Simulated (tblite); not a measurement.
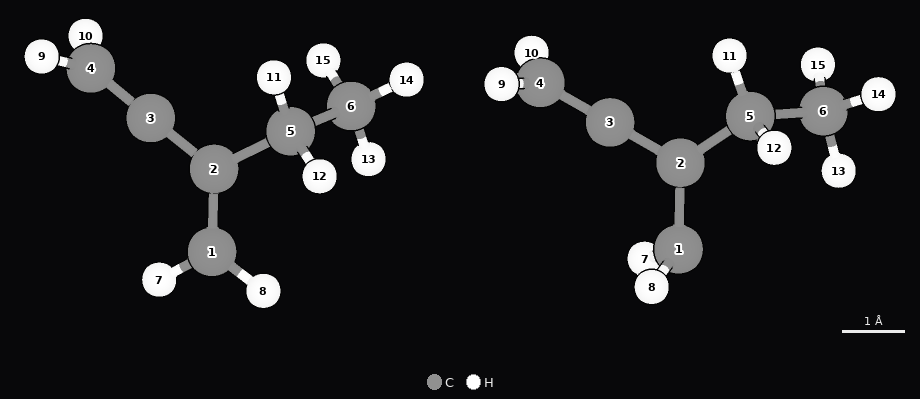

Two geometries of C$_{6}$H$_{9}$ (multiplicity 2), drawn at one scale. One is the start of a relaxation, the other its converged end. The picture is a ball-and-stick view, seen face on.

Method: tblite, GFN2-xTB geometry optimisation, gas phase. 

### Which of the two is the end point?

The left one is the relaxed one. The largest move after the best rigid fit is that of H8, 1.23 Å. Largest moves by element: H 1.23 Å, C 0.36 Å. Near-neighbour distances that change, for instance: C1–C2 1.465 → 1.377 Å, C2–C5 1.463 → 1.515 Å, C1–H8 1.117 → 1.074 Å, C5–H12 1.127 → 1.091 Å. Bond angles that change, for instance: H9–C4–H10 129.2° → 114.8°, C2–C1–H8 109.1° → 120.8°, C2–C1–H7 112.6° → 121.3°. Among other motions, groups turn about C2–C5 by about 25°. Over 115 geometry steps the energy falls by 1.343 eV.

Run time: the GFN2-xTB geometry optimisation behind this (15 atoms in its input) took 0.55 s on one thread of Arm Neoverse V1, with a peak memory of 0.18 GiB. The host was shared with other jobs, which can slow a run.
